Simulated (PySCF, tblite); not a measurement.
# C₅H₁₂Si: bond homolysis, EPR parameters, part 3 of 4

tblite 0.8.0 and PySCF 2.14.0. Atoms count from 0. Earlier steps stand in the parts before.

### Step 14. Optimising the geometry with GFN2-xTB

This step treats C5H11Si radical, labelled `C[Si]1(C)C[CH]C1` (the label fixes atoms and charge, not where charge and spin sit).

Job settings and geometry (Å):

```
{"job": {"kind": "relax", "xc": "GFN2-xTB", "basis": "xTB"}, "charge": 0, "multiplicity": 2}
C     -1.332000    -1.122500    -1.424100
Si    -0.405100    -0.162100    -0.128700
C     -1.489100     0.218500     1.360200
C      0.702400     1.302500    -0.649600
C      1.784100     0.695400     0.327200
C      1.317700    -0.783100     0.401200
H     -2.196900    -0.514900    -1.802200
H     -0.694000    -1.357600    -2.271500
H     -1.744300    -2.063000    -1.011100
H     -2.371600     0.844900     1.053100
H     -1.913000    -0.698000     1.805800
H     -0.960600     0.768800     2.133000
H      0.997900     1.197900    -1.668400
H      0.423500     2.331400    -0.456000
H      1.708900     1.192700     1.308100
H      1.782900    -1.388100    -0.364900
H      1.506600    -1.279600     1.374200
```

Standard output:

```text
step      E/eV     max force
  0    -487.13107    2.339
  1    -487.31581    1.286
  2    -487.36796    0.458
  3    -487.38424    0.429
  4    -487.40701    0.338
  5    -487.41993    0.275
  6    -487.42854    0.254
  7    -487.43590    0.248
  8    -487.44556    0.345
  9    -487.45441    0.297
 10    -487.46104    0.155
 11    -487.46528    0.147
 12    -487.46848    0.174
 13    -487.47113    0.157
 14    -487.47313    0.105
 15    -487.47460    0.082
 16    -487.47584    0.095
 17    -487.47703    0.142
 18    -487.47850    0.175
 19    -487.48042    0.179
 20    -487.48254    0.147
 21    -487.48460    0.091
 22    -487.48635    0.087
 23    -487.48779    0.096
 24    -487.48935    0.092
 25    -487.49137    0.110
 26    -487.49369    0.130
 27    -487.49538    0.291
 28    -487.49692    0.271
 29    -487.49969    0.130
 30    -487.50162    0.081
 31    -487.50302    0.067
 32    -487.50376    0.074
 33    -487.50451    0.057
 34    -487.50512    0.058
 35    -487.50595    0.066
 36    -487.50666    0.064
 37    -487.50743    0.060
 38    -487.50803    0.044
 39    -487.50841    0.046
 40    -487.50870    0.045
 41    -487.50899    0.044
 42    -487.50936    0.049
 43    -487.50992    0.047
 44    -487.51060    0.053
 45    -487.51121    0.060
 46    -487.51172    0.058
 47    -487.51223    0.048
 48    -487.51278    0.069
 49    -487.51343    0.085
 50    -487.51409    0.068
 51    -487.51495    0.054
 52    -487.51518    0.047
 53    -487.51549    0.035
 54    -487.51564    0.031
 55    -487.51573    0.029
 56    -487.51581    0.024
 57    -487.51587    0.018
 58    -487.51594    0.021
 59    -487.51599    0.025
 60    -487.51603    0.019
 61    -487.51605    0.016
 62    -487.51607    0.013
 63    -487.51608    0.013
 64    -487.51610    0.014
 65    -487.51612    0.012
 66    -487.51613    0.014
 67    -487.51615    0.013
 68    -487.51618    0.010
 69    -487.51619    0.006
```

Along the way: (not every step is listed)

| step | energy from step 0 (eV) | largest force (eV/Å) |
| --- | --- | --- |
| 0 | 0.0000 | 2.3388 |
| 1 | -0.1847 | 1.2857 |
| 2 | -0.2369 | 0.4579 |
| 3 | -0.2532 | 0.4287 |
| 4 | -0.2759 | 0.3384 |
| 5 | -0.2889 | 0.2747 |
| 6 | -0.2975 | 0.2536 |
| 7 | -0.3048 | 0.2481 |
| 8 | -0.3145 | 0.3451 |
| 13 | -0.3401 | 0.1574 |
| 18 | -0.3474 | 0.1754 |
| 23 | -0.3567 | 0.0957 |
| 28 | -0.3658 | 0.2711 |
| 33 | -0.3734 | 0.0574 |
| 38 | -0.3770 | 0.0444 |
| 43 | -0.3788 | 0.0469 |
| 48 | -0.3817 | 0.0689 |
| 53 | -0.3844 | 0.0354 |
| 58 | -0.3849 | 0.0209 |
| 63 | -0.3850 | 0.0130 |
| 64 | -0.3850 | 0.0137 |
| 65 | -0.3850 | 0.0124 |
| 66 | -0.3851 | 0.0136 |
| 67 | -0.3851 | 0.0127 |
| 68 | -0.3851 | 0.0103 |
| 69 | -0.3851 | 0.0062 |

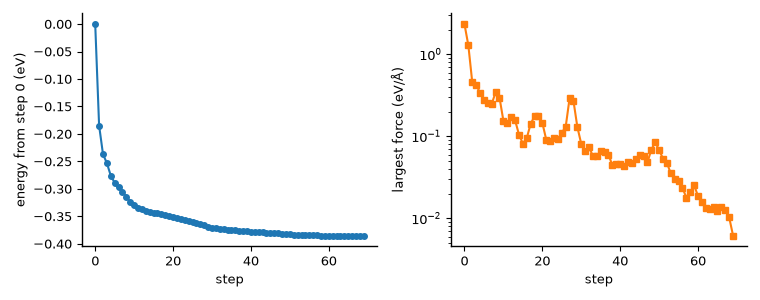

Energy and largest force along the relaxation.

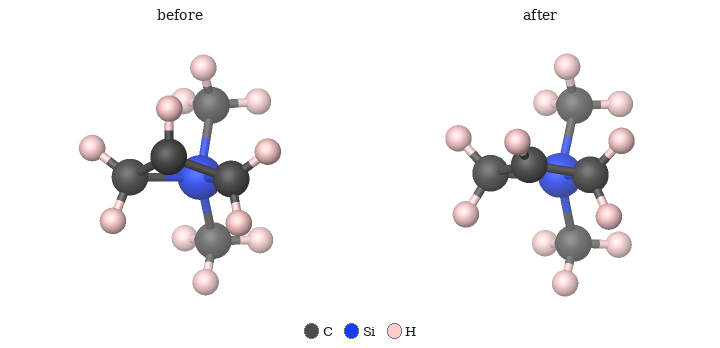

The geometry before (left) and after (right).

Distances of close pairs at the start and the end, largest changes first:

| bond | before (Å) | after (Å) | change (Å) |
| --- | --- | --- | --- |
| C3–C4 | 1.579 | 1.490 | -0.089 |
| C4–C5 | 1.552 | 1.490 | -0.062 |
| C0–Si1 | 1.860 | 1.902 | +0.042 |
| C2–H9 | 1.125 | 1.085 | -0.040 |
| C0–H6 | 1.123 | 1.085 | -0.037 |
| C3–H12 | 1.066 | 1.095 | +0.029 |
| C4–H14 | 1.102 | 1.075 | -0.028 |
| Si1–C5 | 1.906 | 1.928 | +0.022 |

The end geometry stands in the next job.

### Step 15. Infrared spectrum with GFN2-xTB

Job settings and geometry (Å):

```
{"job": {"kind": "ir", "xc": "GFN2-xTB", "basis": "xTB"}, "charge": 0, "multiplicity": 2}
C     -1.320475    -1.132230    -1.463506
Si    -0.468176    -0.168747    -0.062017
C     -1.675788     0.184295     1.364069
C      0.670997     1.314560    -0.533873
C      1.787987     0.633044     0.178619
C      1.289502    -0.735213     0.493531
H     -2.157238    -0.570516    -1.866296
H     -0.635751    -1.340298    -2.278889
H     -1.705626    -2.080320    -1.101922
H     -2.520150     0.773499     1.020499
H     -2.066332    -0.739354     1.779313
H     -1.191502     0.731741     2.165847
H      0.853425     1.431648    -1.606745
H      0.442092     2.312784    -0.153162
H      2.617481     1.122555     0.655125
H      1.740966    -1.511278    -0.132461
H      1.456134    -1.043220     1.528329
```

Standard output:

```text
mode    cm-1     km/mol
  1      53.8      1.44
  2      96.7      0.00
  3     111.3      0.01
  4     142.6      0.03
  5     164.8      3.92
  6     181.2      8.15
  7     186.8      7.09
  8     318.9     23.77
  9     468.7     13.27
 10     607.7      3.73
 11     654.0     19.93
 12     672.9     16.64
 13     713.9      1.83
 14     765.3     14.57
 15     779.7      2.45
 16     785.8      0.46
 17     834.9    144.59
 18     844.5    218.33
 19     861.5    185.09
 20     971.0      2.58
 21    1009.2     14.28
 22    1062.2     15.45
 23    1067.5      0.93
 24    1144.5      4.43
 25    1198.8     17.52
 26    1264.1     32.59
 27    1364.9     16.56
 28    1369.0      6.32
 29    1451.3      6.05
 30    1457.7      0.13
 31    1479.5      0.00
 32    1481.2      0.10
 33    1484.3      0.53
 34    1485.4      0.37
 35    2883.0      7.87
 36    2884.3     90.18
 37    2936.6     82.68
 38    2940.1     13.54
 39    3043.5      1.45
 40    3043.9      2.33
 41    3046.8     67.11
 42    3047.0      9.97
 43    3051.9     46.99
 44    3053.6     22.23
 45    3107.9     95.20
ZPE 368.297  H(298)-E 395.492  G(298)-E 279.140 kJ/mol  S 390.25 J/(mol K)
```

Which atoms move in the most intense modes:

| cm⁻¹ | km/mol | atoms |
| --- | --- | --- |
| 835 | 144.6 | H9 18 %, H10 18 %, H6 15 %, H8 15 % |
| 844 | 218.3 | Si1 28 %, H7 16 %, H11 12 % |
| 862 | 185.1 | Si1 24 %, H11 11 % |
| 2884 | 90.2 | H15 50 %, H12 26 % |
| 2937 | 82.7 | H13 57 %, H16 24 %, H12 10 % |
| 3047 | 67.1 | H6 44 %, H8 19 %, H9 18 % |
| 3052 | 47.0 | H11 37 %, H7 33 % |
| 3108 | 95.2 | H14 92 % |

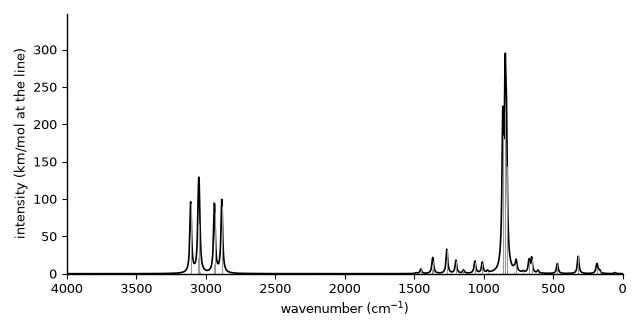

The infrared spectrum from these modes, unscaled. Lines are broadened to a width of 14 cm⁻¹ (Lorentzian).

### Step 16. Optimising the geometry at PBE0-D3(BJ)/def2-SVP

This step treats C5H11Si radical, labelled `C[Si]1(C)C[CH]C1` (the label fixes atoms and charge, not where charge and spin sit).

The job, as its differences from that of step 15:

```diff
@@ -1,2 +1,2 @@
-{"job": {"kind": "ir", "xc": "GFN2-xTB", "basis": "xTB"}, "charge": 0, "multiplicity": 2}
+{"job": {"xc": "PBE0", "basis": "def2-SVP", "d3": "d3bj", "grid": 1, "kind": "geom"}, "charge": 0, "multiplicity": 2}
 C     -1.320475    -1.132230    -1.463506
```

Standard output:

```text
step   0  E = -486.01054854  max force = 0.017436
step   1  E = -486.01521398  max force = 0.001917
step   2  E = -486.01540693  max force = 0.000657
step   3  E = -486.01550565  max force = 0.001607
step   4  E = -486.01556874  max force = 0.000623
step   5  E = -486.01559988  max force = 0.000382
step   6  E = -486.01563014  max force = 0.000510
step   7  E = -486.01564057  max force = 0.000307
optimisation converged
```

It took 2.9 min on 1 thread of Arm Neoverse N1, shared host; peak memory 0.65 GiB.

Along the way:

| step | energy from step 0 (eV) | largest force component (eV/Å) |
| --- | --- | --- |
| 0 | 0.0000 | 0.8966 |
| 1 | -0.1270 | 0.0986 |
| 2 | -0.1322 | 0.0338 |
| 3 | -0.1349 | 0.0826 |
| 4 | -0.1366 | 0.0320 |
| 5 | -0.1375 | 0.0196 |
| 6 | -0.1383 | 0.0262 |
| 7 | -0.1386 | 0.0158 |

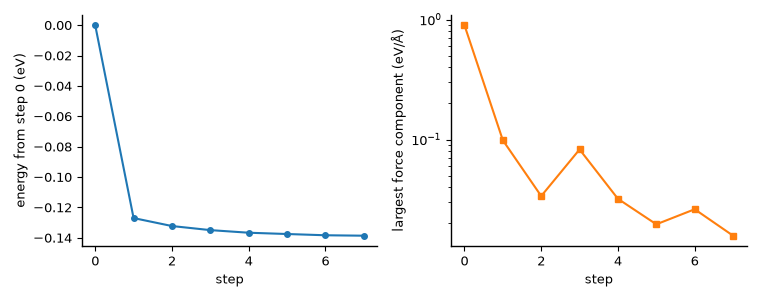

Energy and force, step by step.

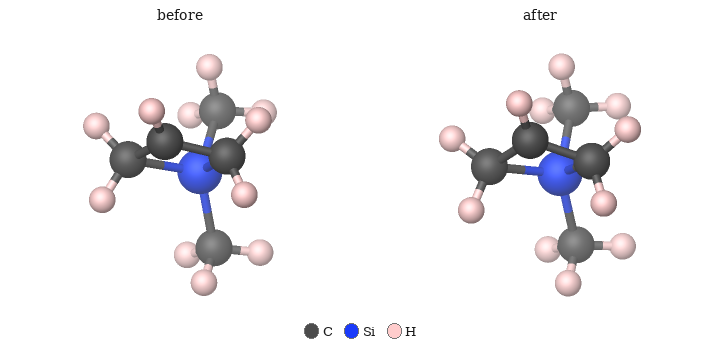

Before and after, at one scale.

Distances of close pairs at the start and the end, largest changes first:

| bond | before (Å) | after (Å) | change (Å) |
| --- | --- | --- | --- |
| Si1–C2 | 1.902 | 1.876 | -0.025 |
| C0–Si1 | 1.902 | 1.879 | -0.023 |
| C4–H14 | 1.075 | 1.095 | +0.021 |
| Si1–C5 | 1.928 | 1.908 | -0.020 |
| Si1–C3 | 1.929 | 1.909 | -0.020 |
| C0–H6 | 1.085 | 1.102 | +0.017 |
| C0–H8 | 1.085 | 1.102 | +0.017 |
| C2–H9 | 1.085 | 1.102 | +0.016 |

The next job starts from the end point, and lists it.

| at the end point | value |
| --- | --- |
| rotational constants (GHz, main isotopes) | 3.752, 2.379, 2.078 |
| dipole moment (D) | 0.93 |
| ⟨S²⟩ | 0.755 |

### Step 17. Single point (C5H11Si radical, C[Si]1(C)C[CH]C1): M06-2X/def2-TZVP

Geometry: PBE0-D3(BJ)/def2-SVP.

Job settings and geometry (Å):

```
{"job": {"kind": "sp", "xc": "M06-2X", "basis": "def2-TZVP", "grid": 3}, "charge": 0, "multiplicity": 2}
C     -1.438594    -1.130841    -1.354095
Si    -0.437670    -0.179921    -0.078932
C     -1.464027     0.182750     1.449548
C      0.598391     1.321645    -0.640441
C      1.668354     0.693664     0.205198
C      1.328055    -0.761343     0.352036
H     -2.309620    -0.542600    -1.685405
H     -0.830870    -1.368736    -2.240454
H     -1.814053    -2.077265    -0.932597
H     -2.346537     0.793326     1.200331
H     -1.820784    -0.748019     1.918580
H     -0.866204     0.733012     2.191904
H      0.820600     1.296196    -1.727296
H      0.311097     2.353123    -0.382614
H      2.383443     1.240848     0.828539
H      1.766369    -1.401565    -0.441140
H      1.563359    -1.224498     1.323141
```

Standard output:

```text
coarse grid: 59504 points
cycle   1  E = -486.5051419013  dE =  6.719e-01  |g| = 2.942e-01  |ddm| = 2.111e+00
cycle   2  E = -486.5263570184  dE = -2.122e-02  |g| = 2.318e-01  |ddm| = 5.296e-01
cycle   3  E = -486.5533097618  dE = -2.695e-02  |g| = 3.082e-02  |ddm| = 2.497e-01
cycle   4  E = -486.5540878334  dE = -7.781e-04  |g| = 1.367e-02  |ddm| = 5.756e-02
cycle   5  E = -486.5542258154  dE = -1.380e-04  |g| = 5.369e-03  |ddm| = 2.665e-02
cycle   6  E = -486.5542683321  dE = -4.252e-05  |g| = 2.044e-03  |ddm| = 1.475e-02
cycle   7  E = -486.5542735202  dE = -5.188e-06  |g| = 6.938e-04  |ddm| = 6.513e-03
final grid: 197664 points
cycle   8  E = -486.5550185276  dE = -1.127e-05  |g| = 1.681e-03  |ddm| = 1.796e-02
cycle   9  E = -486.5550190206  dE = -4.930e-07  |g| = 1.398e-03  |ddm| = 3.227e-03
cycle  10  E = -486.5550199756  dE = -9.549e-07  |g| = 1.624e-04  |ddm| = 1.147e-03
cycle  11  E = -486.5550200040  dE = -2.841e-08  |g| = 6.255e-05  |ddm| = 3.236e-04
cycle  12  E = -486.5550200101  dE = -6.133e-09  |g| = 3.231e-05  |ddm| = 1.535e-04
converged SCF energy = -486.5550200101
```

It took 2.1 min on 1 thread of Arm Neoverse N1, shared host; peak memory 1.1 GiB.

### Step 18. Geometry optimisation with GFN2-xTB

This step treats C4H9Si radical, labelled `C[Si]1CCC1` (the label fixes atoms and charge, not where charge and spin sit).

Job settings and geometry (Å):

```
{"job": {"kind": "relax", "xc": "GFN2-xTB", "basis": "xTB"}, "charge": 0, "multiplicity": 2}
Si    -0.378100    -0.176900    -0.111000
C     -1.517200     0.234700     1.334000
C      0.722400     1.280300    -0.625800
C      1.784900     0.713800     0.295300
C      1.325500    -0.785200     0.421300
H     -2.373200     0.845800     1.039000
H     -1.905700    -0.688200     1.801700
H     -0.940700     0.784500     2.138200
H      1.018100     1.188700    -1.686200
H      0.406700     2.330700    -0.441800
H      2.819800     0.836100    -0.033600
H      1.707900     1.169000     1.307500
H      1.778100    -1.387700    -0.369300
H      1.512800    -1.287700     1.362300
```

Standard output:

```text
step      E/eV     max force
  0    -402.16008    1.397
  1    -402.25453    0.643
  2    -402.27615    0.367
  3    -402.28615    0.234
  4    -402.29661    0.227
  5    -402.30247    0.222
  6    -402.30607    0.158
  7    -402.30822    0.122
  8    -402.31001    0.122
  9    -402.31111    0.081
 10    -402.31165    0.064
 11    -402.31201    0.068
 12    -402.31247    0.062
 13    -402.31299    0.080
 14    -402.31349    0.067
 15    -402.31394    0.068
 16    -402.31453    0.067
 17    -402.31546    0.105
 18    -402.31687    0.139
 19    -402.31849    0.135
 20    -402.31995    0.102
 21    -402.32126    0.092
 22    -402.32263    0.105
 23    -402.32412    0.107
 24    -402.32535    0.081
 25    -402.32599    0.047
 26    -402.32625    0.040
 27    -402.32642    0.038
 28    -402.32664    0.046
 29    -402.32694    0.061
 30    -402.32731    0.063
 31    -402.32763    0.047
 32    -402.32788    0.043
 33    -402.32814    0.053
 34    -402.32850    0.064
 35    -402.32896    0.075
 36    -402.32948    0.080
 37    -402.33004    0.061
 38    -402.33061    0.069
 39    -402.33112    0.079
 40    -402.33152    0.062
 41    -402.33177    0.039
 42    -402.33195    0.033
 43    -402.33211    0.039
 44    -402.33230    0.041
 45    -402.33246    0.032
 46    -402.33258    0.021
 47    -402.33265    0.018
 48    -402.33270    0.018
 49    -402.33272    0.011
 50    -402.33273    0.005
```

The steps of the relaxation: (not every step is listed)

| step | energy from step 0 (eV) | largest force (eV/Å) |
| --- | --- | --- |
| 0 | 0.0000 | 1.3966 |
| 1 | -0.0944 | 0.6430 |
| 2 | -0.1161 | 0.3666 |
| 3 | -0.1261 | 0.2342 |
| 4 | -0.1365 | 0.2271 |
| 5 | -0.1424 | 0.2224 |
| 6 | -0.1460 | 0.1583 |
| 7 | -0.1481 | 0.1216 |
| 8 | -0.1499 | 0.1216 |
| 11 | -0.1519 | 0.0681 |
| 14 | -0.1534 | 0.0667 |
| 17 | -0.1554 | 0.1050 |
| 20 | -0.1599 | 0.1023 |
| 23 | -0.1640 | 0.1067 |
| 26 | -0.1662 | 0.0401 |
| 29 | -0.1669 | 0.0611 |
| 32 | -0.1678 | 0.0428 |
| 35 | -0.1689 | 0.0747 |
| 38 | -0.1705 | 0.0688 |
| 41 | -0.1717 | 0.0394 |
| 44 | -0.1722 | 0.0413 |
| 45 | -0.1724 | 0.0322 |
| 46 | -0.1725 | 0.0211 |
| 47 | -0.1726 | 0.0183 |
| 48 | -0.1726 | 0.0181 |
| 49 | -0.1726 | 0.0107 |
| 50 | -0.1727 | 0.0051 |

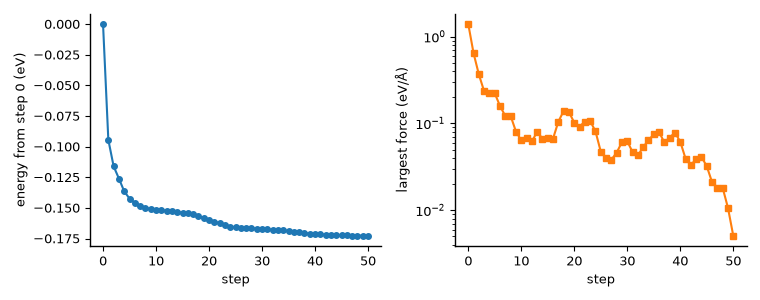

Energy and largest force along the relaxation.

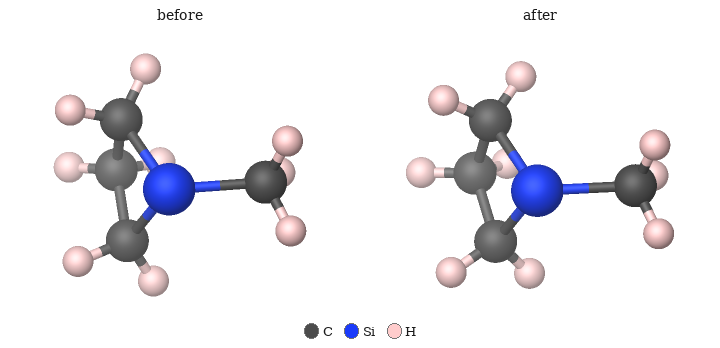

The geometry before (left) and after (right).

Distances of close pairs at the start and the end, largest changes first:

| bond | before (Å) | after (Å) | change (Å) |
| --- | --- | --- | --- |
| C1–H7 | 1.132 | 1.089 | -0.043 |
| Si0–C4 | 1.886 | 1.927 | +0.042 |
| C3–C4 | 1.573 | 1.539 | -0.034 |
| Si0–C2 | 1.897 | 1.927 | +0.030 |
| Si0–C1 | 1.885 | 1.910 | +0.024 |
| C2–H9 | 1.112 | 1.089 | -0.023 |
| C2–C3 | 1.516 | 1.539 | +0.023 |
| C3–H11 | 1.113 | 1.090 | -0.022 |

The end geometry stands in the next job.

### Step 19. Vibrational analysis with GFN2-xTB

Job settings and geometry (Å):

```
{"job": {"kind": "ir", "xc": "GFN2-xTB", "basis": "xTB"}, "charge": 0, "multiplicity": 2}
Si    -0.395528    -0.167664    -0.101348
C     -1.623303     0.178810     1.319554
C      0.734432     1.322337    -0.567713
C      1.904489     0.670347     0.190197
C      1.353543    -0.738530     0.472828
H     -2.467486     0.767811     0.973591
H     -2.014775    -0.745754     1.733270
H     -1.139671     0.727886     2.125978
H      0.945801     1.437589    -1.628094
H      0.450318     2.300448    -0.182756
H      2.827420     0.653827    -0.389773
H      2.100901     1.199666     1.122748
H      1.826974    -1.496201    -0.147052
H      1.457951    -1.052698     1.510232
```

Standard output:

```text
mode    cm-1     km/mol
  1      59.9      0.05
  2     100.1      0.02
  3     155.9      1.62
  4     175.6      2.05
  5     508.1     23.25
  6     654.6     18.01
  7     662.1      4.69
  8     671.0     31.05
  9     756.3     58.35
 10     778.8     48.24
 11     813.4     76.02
 12     818.3     47.27
 13     878.2     51.21
 14     986.0      1.89
 15    1001.1      1.01
 16    1055.0      0.01
 17    1148.6      1.24
 18    1175.8      2.82
 19    1198.3      0.16
 20    1222.7      0.05
 21    1282.3      1.04
 22    1355.9      1.83
 23    1473.3      1.11
 24    1474.3      0.63
 25    1479.3      0.05
 26    1487.4      1.56
 27    1502.6      0.89
 28    2969.3      6.18
 29    2984.4     35.16
 30    2986.5     47.47
 31    2993.9      1.27
 32    2999.9     92.87
 33    3013.0     30.82
 34    3017.6     71.92
 35    3041.7     35.70
 36    3043.2     16.86
ZPE 310.578  H(298)-E 330.978  G(298)-E 229.081 kJ/mol  S 341.76 J/(mol K)
```

The strongest bands and the atoms that carry them (share of the mass-weighted mode):

| cm⁻¹ | km/mol | atoms |
| --- | --- | --- |
| 756 | 58.4 | H13 13 %, H9 12 %, Si0 12 %, C4 10 % |
| 779 | 48.2 | H7 19 %, Si0 16 %, C1 12 %, C2 10 % |
| 813 | 76.0 | H6 35 %, H5 35 %, C1 15 % |
| 818 | 47.3 | H7 27 %, Si0 15 %, H5 12 %, C1 12 % |
| 878 | 51.2 | H11 14 %, H10 14 %, H8 12 %, H12 12 % |
| 2986 | 47.5 | H10 47 %, H9 25 %, H13 11 % |
| 3000 | 92.9 | H11 47 %, H9 18 %, H13 16 % |
| 3018 | 71.9 | H8 49 %, H12 37 % |

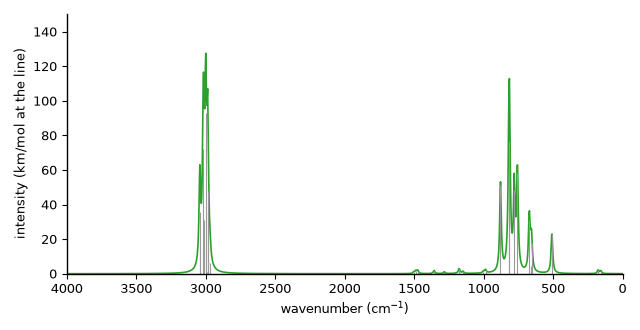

The infrared spectrum from these modes, unscaled. Lines are broadened to a width of 14 cm⁻¹ (Lorentzian).

(Continued in part 4 of 4.)
